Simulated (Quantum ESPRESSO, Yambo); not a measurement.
# InSe (GaSe-type monolayer): G0W0 with Yambo, start to end, part 3 of 3

Wanted: ground state, empty states, screening and self-energy for InSe (GaSe-type monolayer).

Quantum ESPRESSO 7.5 and Yambo 5.3.0; PBE and many-body steps on it, plane waves. Known limits of the many-body steps: not at the basis limit; no spin-orbit coupling.

So far. Step 3 (Bands along the symmetry lines): The gap is 1.393 eV, −0.008 eV from the run before at this level. Step 4 (Empty states on the mesh, 6×6×1 mesh, 100 bands): On this mesh the gap is 1.399 eV.

## (6) Screening and self-energy, 6×6×1 mesh, 100 bands, screening to 68 eV

Now the one-shot GW correction: screening in the RPA, then the self-energy of the levels asked for.

This step: G0W0 on PBE, plane waves, norm-conserving pseudopotentials.

The input, gw1.in:

```
HF_and_locXC
gw0
dyson
ppa
em1d
rim_cut
rim_w
RandQpts= 3000000
RandGvec= 100 RL
CUTGeo= "slab z"
RandGvecW= 9 RL
EXXRLvcs= 104 Ry
VXCRLvcs= 416 Ry
Chimod= "HARTREE"
% BndsRnXp
 1 | 100 |
%
NGsBlkXp= 5 Ry
% LongDrXp
 1 | 1 | 0 |
%
% GbndRnge
 1 | 100 |
%
DysSolver= "n"
ExtendOut
PPAPntXp= 27.21138 eV
% QPkrange
 1 | 7 | 37 | 51 |
%
```

Started as:

```sh
$ OMP_NUM_THREADS=1 mpirun -n 4 yambo -F gw1.in -J gw1 -C gw1 > gw1.log
```

The program printed:

```text
 Yambo, version 5.3.0

 [02] CORE Variables Setup
 =========================

  [... cell, symmetries and grids as in the set-up ...]

  [02.05] Energies & Occupations
  ==============================

  [X] === General ===
  [X] Electronic Temperature                        :  0.000000  0.000000 [eV K]
  [X] Bosonic    Temperature                        :  0.000000  0.000000 [eV K]
  [X] Finite Temperature mode                       : no
  [X] El. density                                   :  0.32755E+24 [cm-3]
  [X] Fermi Level                                   :  0.101469 [eV]

  [X] === Gaps and Widths ===
  [X] Conduction Band Min                           :  1.399258 [eV]
  [X] Valence Band Max                              :  0.000000 [eV]
  [X] Filled Bands                                  :   45
  [X] Empty Bands                                   :   46  100
  [X] Direct Gap                                    :  1.464548 [eV]
  [X] Direct Gap localized at k                     :  1
  [X] Indirect Gap                                  :  1.399258 [eV]
  [X] Indirect Gap between kpts                     :  2  1
  [X] Last valence band width                       :  1.071042 [eV]
  [X] 1st conduction band width                     :  1.444195 [eV]

 [03] Transferred momenta grid and indexing
 ==========================================

 IBZ Q-points                                      :   7
 BZ  Q-points                                      :   36

 K/Q-points units:
 rlu = crystal or reduced units; cc = cartesian coordinates; iku = interal k-units

 Q [1]          [rlu]:  0.000000  0.000000  0.000000
 Q [2]          [rlu]: -0.11265E-16  0.16667       0.0000
 Q [3]          [rlu]: -0.22530E-16  0.33333       0.0000
 Q [4]          [rlu]:  0.33796E-16 -0.50000       0.0000
 Q [5]          [rlu]:  0.166667  0.166667  0.000000
 Q [6]          [rlu]:  0.166667  0.333333  0.000000
 Q [7]          [rlu]:  0.333333  0.333333  0.000000

 [04] Coloumb potential Random Integration (RIM)
 ===============================================

 Performing RIM of v_slab

  [04.01] RIM initialization
  ==========================

  * Diagonal components only detected *

  8 x (sBL volume)        :  0.029728 [a.u.]
  sBZ random points       :  3000000
  Points outside the sBZ  :  24001124
  RL volume               :  0.133775 [a.u.]
  Integrated volume       :  0.133768 [a.u.]

  [04.02] RIM integrals
  =====================

  Gamma point sphere radius             :  0.036767 [a.u.]
  Points outside the sphere             :  2398760
  [Int_sBZ(q=0) 1/q^2]*(Vol_sBZ)^(-1/3) =:  7.586959
                                 should be <:  7.795600

  Summary of Coulomb integrals for non-metallic bands |Q|[au] RIM/Bare

  Q [1] 0.100000E-4 0.973236 * Q [2] 0.156587 1.047479
  Q [5] 0.271217 1.036787 * Q [3] 0.313175 1.030604
  Q [6] 0.414291 1.019290 * Q [4] 0.469762 1.015467
  Q [7] 0.542435 1.011470
  Non-periodic chartesian directions : none
  Optical renormalization            :  35.90480 [au]
  Polarizability dimension           : length

 [05] Coloumb potential CutOffslab
 =================================

 Cut directionsZ
 Slab Cutoff:Z
 Symmetry test passed : yes

 [06] Dipoles
 ============

  [06.01] Setup: observables and procedures
  =========================================

  [WARNING] [x,Vnl] slows the Dipoles computation. To neglect it rename the ns.kb_pp file

 [07] Dynamic Dielectric Matrix (PPA)
 ====================================

 [WR./gw1//ndb.pp]---------------------------------------------------------------
  Brillouin Zone Q/K grids (IBZ/BZ)                :    7   36    7   36
  RL vectors                                       :   38697 [WF]
  Coulomb cutoff potential                         : slab z
  Electronic Temperature                           :  0.000000 [K]
  Bosonic    Temperature                           :  0.000000 [K]
  PPA    diel. fun.  energies                      : Perdew, Burke & Ernzerhof(X)+Perdew, Burke & Ernzerhof(C)
  wavefunctions                                    : Perdew, Burke & Ernzerhof(X)+Perdew, Burke & Ernzerhof(C)
  Global Gauge                                     : length
  X matrix size                                    :   355
  X band range                                     :    1  100
  X e/h energy range                               : -1.000000 -1.000000 [eV]
  X Time ordering                                  : R
  X Hxc Kernel                                     : HARTREE
  X Drude frequency                                :  0.000000  0.000000
  X poles                                          :  100.0000 [o/o]
  RL vectors in the sum                            :   38697
  [r,Vnl] included                                 : yes
  Field direction                                  :  0.707107E-5  0.707107E-5   0.00000
  BZ energy Double Grid                            : no
  BZ energy DbGd points                            : 0
  BZ Q point size factor                           : -1.000000
  X Optical Averaged directions                    : none

 [08] Local Exchange-Correlation + Non-Local Fock
 ================================================

 [VXC] Plane waves :  265655
 [EXS] Plane waves :   33273

 QP @ state[ 1 ] K range:   1   7
 QP @ state[ 1 ] b range:   37   51

 [xc] Functional : Perdew, Burke & Ernzerhof(X)+Perdew, Burke & Ernzerhof(C)
 [xc] LIBXC used to calculate xc functional
  PP Number of Atomic Species                      :  2
  NLCC RL compoments                               :  265655
  PP Number of Atomic Species                      :  2
  NLCC RL compoments                               :  265655

 [xc] E_xc :  -83.40855 [Ha]
      E_xc :  -166.8171 [Ry]

  Local XC kind (lXC) : Perdew, Burke & Ernzerhof(X)+Perdew, Burke & Ernzerhof(C)
  Non-Local XC kind (nlXC) : Hartree-Fock

  Corrections @ K [1] :  [eV]
 <37|nlXC|37> = -22.79931 -0.20641E-16 <37|lXC|37> = -15.24467  0.000000
 <38|nlXC|38> = -23.66722 -0.63109E-17 <38|lXC|38> = -16.11084  0.000000
 <39|nlXC|39> = -15.47875 -0.24486E-16 <39|lXC|39> = -11.37299  0.000000
 <40|nlXC|40> = -16.00840 -0.62755E-17 <40|lXC|40> = -12.84589 -0.75527E-15
 <41|nlXC|41> = -16.66087  0.13236E-16 <41|lXC|41> = -14.37110  0.75527E-15
 <42|nlXC|42> = -16.66086 -0.47163E-17 <42|lXC|42> = -14.37107 -0.37763E-15
 <43|nlXC|43> = -16.76038  0.56439E-17 <43|lXC|43> = -14.51083  0.000000
 <44|nlXC|44> = -16.76034 -0.31982E-17 <44|lXC|44> = -14.51081  0.000000
 <45|nlXC|45> = -14.45597  0.12460E-16 <45|lXC|45> = -12.49853 -0.75527E-15
 <46|nlXC|46> = -9.125241  0.39465E-18 <46|lXC|46> = -12.19406  0.75527E-15
[...]
Corrections @ K [2] :  [eV]
[...]
Corrections @ K [3] :  [eV]
[...]
Corrections @ K [4] :  [eV]
[...]
Corrections @ K [5] :  [eV]
[...]
Corrections @ K [6] :  [eV]
[...]
Corrections @ K [7] :  [eV]
[...]
<47|nlXC|47> = -9.282816 -0.16703E-17 <47|lXC|47> = -13.33669  0.000000
 <48|nlXC|48> = -6.327199  0.56501E-18 <48|lXC|48> = -10.30810  0.000000
 <49|nlXC|49> = -5.333406  0.23398E-17 <49|lXC|49> = -9.605291  0.18882E-15
 <50|nlXC|50> = -7.954688 -0.12468E-17 <50|lXC|50> = -13.17959  0.000000
 <51|nlXC|51> = -5.467225 -0.60616E-18 <51|lXC|51> = -10.44612  0.000000

  [08.01] Hartree-Fock occupations report
  =======================================

  [Hartree-Fock] === General ===
  [Hartree-Fock] Electronic Temperature             :  0.000000  0.000000 [eV K]
  [Hartree-Fock] Bosonic    Temperature             :  0.000000  0.000000 [eV K]
  [Hartree-Fock] Finite Temperature mode            : no
  [Hartree-Fock] El. density                        :  0.32755E+24 [cm-3]
  [Hartree-Fock] Fermi Level                        :  0.101469 [eV]

  [Hartree-Fock] === Gaps and Widths ===
  [Hartree-Fock] Conduction Band Min                :  4.468077 [eV]
  [Hartree-Fock] Valence Band Max                   : -1.949181 [eV]
  [Hartree-Fock] Filled Bands                       :   45
  [Hartree-Fock] Empty Bands                        :   46  100
  [Hartree-Fock] Direct Gap                         :  6.490810 [eV]
  [Hartree-Fock] Direct Gap localized at k          :  1
  [Hartree-Fock] Indirect Gap                       :  6.417259 [eV]
  [Hartree-Fock] Indirect Gap between kpts          :  2  1
  [Hartree-Fock] Last valence band width            :  1.183580 [eV]
  [Hartree-Fock] 1st conduction band width          :  2.288205 [eV]

 [09] Dyson equation: Newton solver
 ==================================

  [09.01] RIM-W interpolation
  ===========================

  [WARNING] RIM-W works only for 2D semiconductors with slab cutoff
  Found compatible q grid: 2D
  q_min[ 1 ]:  0.16667      0.57297E-12   0.0000     [rlu]
   0.166667  0.083333  0.000000 [iku]
  q_min[ 2 ]:  0.11265E-16  0.16667       0.0000     [rlu]
  -0.94190E-11  0.16667       0.0000     [iku]
  G-vectors :   9
  G-vectors loaded:   63
  Number of interpolated frequencies:  2

  Evaluating coefficients q = 0
  Evaluating coefficients q = 0

  [09.02] RIM-W integrals
  =======================

  8 x (sBL volume)        :  0.029728 [a.u.]
  sBZ random points       :  3000000
  Points outside the sBZ  :  24001124
  RL volume               :  0.133775 [a.u.]
  Integrated volume       :  0.133768 [a.u.]

  [09.03] RIM integrals
  =====================

  Comparison between head Wc = W - v averages: < Wc > [au] RIM-W/RIM

   < -Wc [Q = 1] > 0.274781E-1 0.324363E-4 * < -Wc [Q = 2] > 0.004402 0.004243
   < -Wc [Q = 3] > 0.826640E-3 0.812508E-3 * < -Wc [Q = 4] > 0.287759E-3 0.284905E-3
   < -Wc [Q = 5] > 0.001193 0.001170 * < -Wc [Q = 6] > 0.407413E-3 0.403871E-3
   < -Wc [Q = 7] > 0.198743E-3 0.197887E-3

  Comparison between head Wc = W - v averages: < Wc > [au] RIM-W/RIM

   < -Wc [G = 1,G`=0] > 0.274781E-1 0.324363E-4 * < -Wc [G = 2,G`=0] >-0.001769 0.000000
   < -Wc [G = 3,G`=0] >-0.001769 0.000000 * < -Wc [G = 4,G`=0] >-0.796698E-4  0.00000
   < -Wc [G = 5,G`=0] >-0.796698E-4  0.00000 * < -Wc [G = 6,G`=0] > 0.180999E-3  0.00000
   < -Wc [G = 7,G`=0] > 0.180999E-3  0.00000 * < -Wc [G = 8,G`=0] >-0.143332E-4  0.00000
   < -Wc [G = 9,G`=0] >-0.143332E-4  0.00000

 [10] G0W0 (W PPA)
 =================

 [  GW  ] Bands range     :    1  100
 [GW/PPA] G damping       :  0.100000 [eV]

 QP @ state[ 1 ] K range:   1   7
 QP @ state[ 1 ] b range:   37   51

  Sc/G bands                                       :    1  100
  Sc/G damping                                     :  0.100000 ev
  Sc bands terminator                              : no
  Sx RL components                                 :   33273

  QP @ state[ 1 ] K range                          :   1   7
  QP @ state[ 1 ] b range                          :   37   51
  GF energies kind                                 : Perdew, Burke & Ernzerhof(X)+Perdew, Burke & Ernzerhof(C)
  GF WF`s kind                                     : Perdew, Burke & Ernzerhof(X)+Perdew, Burke & Ernzerhof(C)
  Xs energies kind                                 : Perdew, Burke & Ernzerhof(X)+Perdew, Burke & Ernzerhof(C)
  Xs WF`s kind                                     : Perdew, Burke & Ernzerhof(X)+Perdew, Burke & Ernzerhof(C)

 [14] Game Over & Game summary
```

Numbers from this step:

```yaml
g0w0_gap_on_the_mesh: 2.751 eV
starting_gap_on_the_mesh: 1.399 eV
k_of_the_valence_top: 0, 0.1667, 0
k_of_the_conduction_bottom: 0, 0, 0
least_direct_g0w0_gap_on_the_computed_points: 2.845 eV
z_at_the_valence_top: 0.7718
z_at_the_conduction_bottom: 0.7879
```

The gap on the mesh goes from 1.40 eV to 2.75 eV, a correction of +1.35 eV.

Limits: finite bands, cutoff and mesh; no spin-orbit coupling. v1 is the top filled band, c1 the lowest empty one. Levels before and after the correction, in eV, zero at the valence-band top of each column:

```
           conduction bottom  valence top
Kohn-Sham               1.40         0.00
     G0W0               2.75         0.00
```

```
                    level  energy (eV)
Kohn-Sham         Γ v3-v2       -0.518
Kohn-Sham            Γ v1       -0.065
Kohn-Sham            Γ c1        1.399
Kohn-Sham            Γ c2        2.615
Kohn-Sham            Γ c3        4.877
Kohn-Sham  (0 0.167 0) v3       -0.881
Kohn-Sham  (0 0.167 0) v2       -0.776
Kohn-Sham  (0 0.167 0) v1        0.000
Kohn-Sham  (0 0.167 0) c1        2.309
Kohn-Sham  (0 0.167 0) c2        3.320
Kohn-Sham  (0 0.167 0) c3        4.204
     G0W0         Γ v3-v2       -0.358
     G0W0            Γ v1       -0.093
     G0W0            Γ c1        2.751
     G0W0            Γ c2        3.938
     G0W0            Γ c3        6.418
     G0W0  (0 0.167 0) v3       -0.791
     G0W0  (0 0.167 0) v2       -0.665
     G0W0  (0 0.167 0) v1        0.000
     G0W0  (0 0.167 0) c1        3.884
     G0W0  (0 0.167 0) c2        4.658
     G0W0  (0 0.167 0) c3        5.644
```

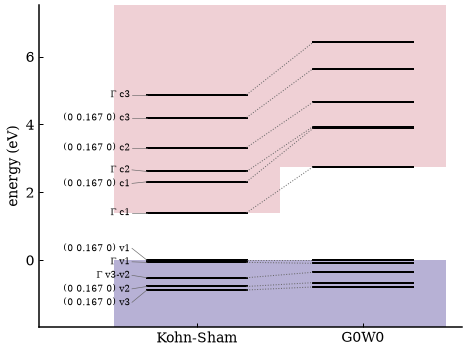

Levels before and after the correction. Shaded: valence and conduction bands.

## (7) Where the time went

Times are wall times on the hardware named with each run, good to a factor of about two.

```
                          step    time  memory (GiB)
                  ground state   2 min           1.7
bands along the symmetry lines    61 s           1.3
      empty states on the mesh    41 s           1.8
```

## (8) Summary of results

```json
{
  "PBE gap": "1.39 eV, indirect",
  "G0W0 gap on the mesh": "2.75 eV",
  "GW settings": "6×6×1 mesh, 100 bands, screening to 68 eV, Godby-Needs plasmon pole",
  "known limits": "not at the basis limit; no spin-orbit coupling"
}
```

What this shows: G0W0 moves the gap on the mesh from 1.40 eV to 2.75 eV (+1.35 eV), with Z of 0.77 and 0.79 at the edges. The dearest step here is «screening and self-energy». Against experiment, by G0W0@PBE: the direct gap of 2.84 eV lies +0.005 eV from the measured 2.84 ± 0.05 eV (exciton, 300 K, 2019). An exciton line or allowed optical edge lies below the quasiparticle gap by the binding energy; a forbidden edge can push the onset above it. The computed sheet is free-standing; a substrate or cover screens it further and lowers both gap and binding, while the exciton line moves little. The calculation has static nuclei and no excitons; a measured gap holds zero-point and thermal motion, which mostly lowers it. Bands and cutoff are finite, so the gap is not at the basis limit. The miss can reach some tenths of an eV and take either sign; the mesh is an error of its own. The many-body steps are scalar-relativistic: spin-orbit coupling is not in them.

[Paths, hosts, dates, memory and timing lines, banners, echoed tables and standing remarks are left out of the program output.]

[Logs are printed without paths, hosts, clocks, repeated set-up lines and the standing remarks that a program may print on its own settings, such as how far it seeks lower states.]

[Runs of the session that timed out or met a known fault of the program may be left out.]

[Hosts, paths, dates, database ids (printed as entryN), source tags and the programs' standing remarks are cut or masked in the printed files.]
